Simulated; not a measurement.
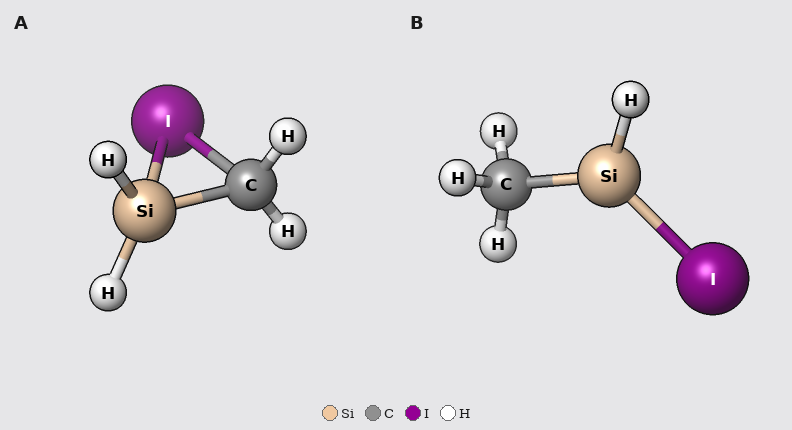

2 stationary structures of one formula. Charge +1, singlet. Geometries: PBE0-D4/def2-TZVP. Electronic energies: B3LYP-D4/def2-TZVPP, without zero-point energy. No frequency run is at hand to confirm each as a minimum. Each is one conformer, not always the lowest.

**Which structure is the most stable?**

B is lowest (Cs); A lies 104.9 kJ/mol above it (Cs).

Timing: of two timed runs behind this (B3LYP-D4/def2-TZVPP), the shorter took 2.5 s of wall time and the longer 2.6 s, on 2 threads of Arm Neoverse V2. Shared hosts; development build.
